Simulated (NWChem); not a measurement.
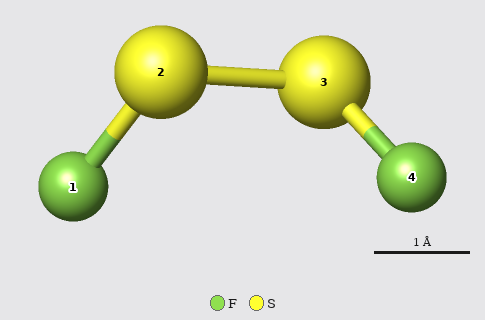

Figure 1. The structure as given in the input (ball-and-stick view, seen at a tilt; atoms are numbered from 1 in the order of the input).

Run report: S₂F₂, energy and gradient calculation

The run: energy and gradient calculation of S₂F₂ (Difluorodisulfane), SMILES FSSF. Method and program: HF/def2-SVP, RHF (NWChem 7.3.0).

The geometry comes from this level: PBE0-D4/def2-TZVP.

Log:
```
============================== echo of input deck ==============================
echo
START calc
memory total 2200 mb
GEOMETRY units bohr noautosym nocenter noautoz
   F  -3.37079897 -0.37781294 -1.17463486
   S  -0.88376822  1.44403422 -1.19500611
   S   1.97474490 -0.52230140 -0.34907021
   F   2.27978449 -0.54390097  2.71871118
END
BASIS "ao basis" spherical bse
   * library def2-SVP
END
SCF
   thresh 1e-08
   maxiter 80
   noprint "final vectors analysis"
END
TASK scf gradient
================================================================================

             Northwest Computational Chemistry Package (NWChem) 7.3.0
             --------------------------------------------------------

           Job information
           ---------------

    nwchem branch   = 7.3.0
    use scalapack   = T
    input           = calc.nw
    prefix          = calc.
    data base       = ./calc.db
    status          = startup
    nproc           =        1

           Memory information
           ------------------

    heap     =     72089598 doubles =      550.0 Mbytes
    stack    =     72089595 doubles =      550.0 Mbytes
    global   =    144179200 doubles =     1100.0 Mbytes (distinct from heap & stack)
    total    =    288358393 doubles =     2200.0 Mbytes
    verify   = yes
    hardfail = no

           Directory information
           ---------------------

  0 permanent = .
  0 scratch   = .

                                NWChem Input Module
                                -------------------

                             Geometry "geometry" -> ""
                             -------------------------

 Output coordinates in a.u. (scale by  1.000000000 to convert to a.u.)

  No.       Tag          Charge          X              Y              Z
 ---- ---------------- ---------- -------------- -------------- --------------
    1 F                    9.0000    -3.37079897    -0.37781294    -1.17463486
    2 S                   16.0000    -0.88376822     1.44403422    -1.19500611
    3 S                   16.0000     1.97474490    -0.52230140    -0.34907021
    4 F                    9.0000     2.27978449    -0.54390097     2.71871118

      Atomic Mass
      -----------

      F                 18.998400
      S                 31.972070

 Effective nuclear repulsion energy (a.u.)     230.1283194187

            Nuclear Dipole moment (a.u.)
            ----------------------------
        X                 Y               Z
 ---------------- ---------------- ----------------
     7.6364965600     6.4522999300   -10.8085342400

            XYZ format geometry
            -------------------
     4
 geometry
 F                    -1.78375013    -0.19993001    -0.62159004
 S                    -0.46767004     0.76415006    -0.63237005
 S                     1.04499007    -0.27639002    -0.18472001
 F                     1.20641008    -0.28782002     1.43868010

 ==============================================================================
                                internuclear distances
 ------------------------------------------------------------------------------
       center one      |      center two      | atomic units |       a.u.
 ------------------------------------------------------------------------------
    2 S                |   1 F                |     3.08300  |     3.08300
    3 S                |   2 S                |     3.57116  |     3.57116
    4 F                |   3 S                |     3.08299  |     3.08299
 ------------------------------------------------------------------------------
                         number of included internuclear distances:          3
 ==============================================================================

 ==============================================================================
                                 internuclear angles
 ------------------------------------------------------------------------------
        center 1       |       center 2       |       center 3       |  degrees
 ------------------------------------------------------------------------------
    1 F                |   2 S                |   3 S                |   108.59
    2 S                |   3 S                |   4 F                |   108.59
 ------------------------------------------------------------------------------
                            number of included internuclear angles:          2
 ==============================================================================

 Summary of "ao basis" -> "" (spherical)
 ------------------------------------------------------------------------------
       Tag                 Description            Shells   Functions and Types
 ---------------- ------------------------------  ------  ---------------------
 *                          def2-SVP                  on all atoms

                      Basis "ao basis" -> "ao basis" (spherical)
                      -----
  [basis functions not shown]

 Summary of "ao basis" -> "ao basis" (spherical)
 ------------------------------------------------------------------------------
       Tag                 Description            Shells   Functions and Types
 ---------------- ------------------------------  ------  ---------------------
 F                          def2-SVP                 6       14   3s2p1d
 S                          def2-SVP                 8       18   4s3p1d

                                 NWChem SCF Module
                                 -----------------

  ao basis        = "ao basis"
  functions       =    64
  atoms           =     4
  closed shells   =    25
  open shells     =     0
  charge          =   0.00
  wavefunction    = RHF
  input vectors   = atomic
  output vectors  = ./calc.movecs
  use symmetry    = F
  symmetry adapt  = F

 Summary of "ao basis" -> "ao basis" (spherical)
 ------------------------------------------------------------------------------
       Tag                 Description            Shells   Functions and Types
 ---------------- ------------------------------  ------  ---------------------
 F                          def2-SVP                 6       14   3s2p1d
 S                          def2-SVP                 8       18   4s3p1d

 Forming initial guess at       0.0s

      Superposition of Atomic Density Guess
      -------------------------------------

 Sum of atomic energies:        -993.27965963

      Non-variational initial energy
      ------------------------------

 Total energy =    -993.988876
 1-e energy   =   -1836.425069
 2-e energy   =     612.307874
 HOMO         =      -0.280720
 LUMO         =       0.012872

 Starting SCF solution at       0.2s

 ----------------------------------------------
         Quadratically convergent ROHF

 Convergence threshold     :          1.000E-08
 Maximum no. of iterations :           80
 Final Fock-matrix accuracy:          1.000E-10
 ----------------------------------------------

              iter       energy          gnorm     gmax       time
             ----- ------------------- --------- --------- --------
                 1     -993.3442756040  1.19D+00  2.65D-01      0.4
                 2     -993.4235456597  3.31D-01  8.35D-02      0.9
                 3     -993.4356975312  1.60D-02  3.77D-03      1.7
                 4     -993.4357278953  1.61D-04  7.88D-05      2.6
                 5     -993.4357279007  9.29D-09  2.67D-09      4.1

       Final RHF  results
       ------------------

         Total SCF energy =   -993.435727900730
      One-electron energy =  -1834.527791099710
      Two-electron energy =    610.963743780252
 Nuclear repulsion energy =    230.128319418728

        Time for solution =      3.9s

             Final eigenvalues
             -----------------

              1
    1  -92.0544
    2  -92.0543
    3  -26.3126
    4  -26.3126
    5   -9.0855
    6   -9.0851
    7   -6.7730
    8   -6.7725
    9   -6.7702
   10   -6.7698
   11   -6.7673
   12   -6.7673
   13   -1.5983
   14   -1.5935
   15   -1.1316
   16   -0.8966
   17   -0.7448
   18   -0.7109
   19   -0.7104
   20   -0.6906
   21   -0.6890
   22   -0.6264
   23   -0.5116
   24   -0.4424
   25   -0.4294
   26    0.1077
   27    0.1106
   28    0.1635
   29    0.4242
   30    0.5529
   31    0.6209
   32    0.6660
   33    0.6775
   34    0.7720
   35    0.8216

 center of mass
 --------------
 x =   0.13883777 y =   0.11730926 z =  -0.19650924

 moments of inertia (a.u.)
 ------------------
         294.575102550445          74.801689556383        -207.484968090449
          74.801689556383         674.547961949924          66.654606784857
        -207.484968090449          66.654606784857         544.613865887493

  Mulliken analysis of the total density
  --------------------------------------

    Atom       Charge   Shell Charges
 -----------   ------   -------------------------------------------------------
    1 F    9     9.44   1.99  1.13  0.84  3.31  2.17  0.01
    2 S   16    15.56   2.00  1.99  1.26  0.58  5.94  1.67  1.93  0.19
    3 S   16    15.56   2.00  1.99  1.26  0.58  5.94  1.67  1.93  0.19
    4 F    9     9.44   1.99  1.13  0.84  3.31  2.17  0.01

       Multipole analysis of the density wrt the origin
       ------------------------------------------------

     L   x y z        total         open         nuclear
     -   - - -        -----         ----         -------
     0   0 0 0     -0.000000      0.000000     50.000000

     1   1 0 0      0.421983      0.000000      7.636497
     1   0 1 0      0.356502      0.000000      6.452300
     1   0 0 1     -0.597209      0.000000    -10.808534

     2   2 0 0    -27.842490      0.000000    223.927946
     2   1 1 0     -0.844105      0.000000    -36.619667
     2   1 0 1     -1.788747      0.000000     97.286343
     2   0 2 0    -25.453978      0.000000     41.675675
     2   0 1 1     -0.256165      0.000000    -34.007214
     2   0 0 2    -27.440749      0.000000    103.738652

                              NWChem Gradients Module
                              -----------------------

  wavefunction    =   RHF

                         RHF ENERGY GRADIENTS

    atom               coordinates                        gradient
                 x          y          z           x          y          z
   1 F      -3.370799  -0.377813  -1.174635   -0.011577  -0.002131  -0.001007
   2 S      -0.883768   1.444034  -1.195006    0.030785  -0.016920   0.003207
   3 S       1.974745  -0.522301  -0.349070   -0.024354   0.022353  -0.012306
   4 F       2.279784  -0.543901   2.718711    0.005145  -0.003302   0.010106

                 ----------------------------------------
                 |  Time  |  1-e(secs)   |  2-e(secs)   |
                 ----------------------------------------
                 |  CPU   |       0.00   |       0.62   |
                 ----------------------------------------
                 |  WALL  |       0.00   |       0.62   |
                 ----------------------------------------

 Task  times  cpu:        4.7s     wall:        4.7s
 Total times  cpu:        4.8s     wall:        4.8s
```

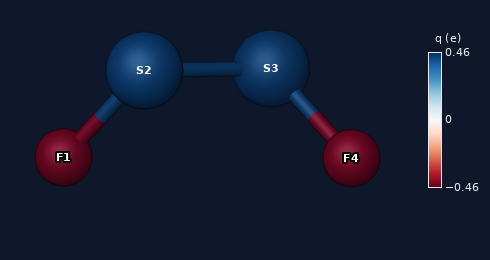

Figure 2. Mulliken charges, as the colour of each atom (ball-and-stick view, seen at a tilt; atoms are numbered from 1 in the order of the input). By element: F −0.44 and S +0.44 e.

This output came from the following input.

Input:
```
echo
START calc
memory total 2200 mb
GEOMETRY units bohr noautosym nocenter noautoz
   F  -3.37079897 -0.37781294 -1.17463486
   S  -0.88376822  1.44403422 -1.19500611
   S   1.97474490 -0.52230140 -0.34907021
   F   2.27978449 -0.54390097  2.71871118
END
BASIS "ao basis" spherical bse
   * library def2-SVP
END
SCF
   thresh 1e-08
   maxiter 80
   noprint "final vectors analysis"
END
TASK scf gradient
```

Launch command:
```bash
nwchem calc.nw > calc.out
```

Summary:

- outcome: converged
- total energy: −993.435728 hartree
- basis functions: 64
- largest force: 1.814 eV/Å
- dipole moment: 2.07 D
- hardware: 1 thread of Intel Xeon @ 2.60GHz (Ice Lake), 24 GiB of memory available, shared host
- wall time: 5.7 s
- peak memory: 0.099 GiB
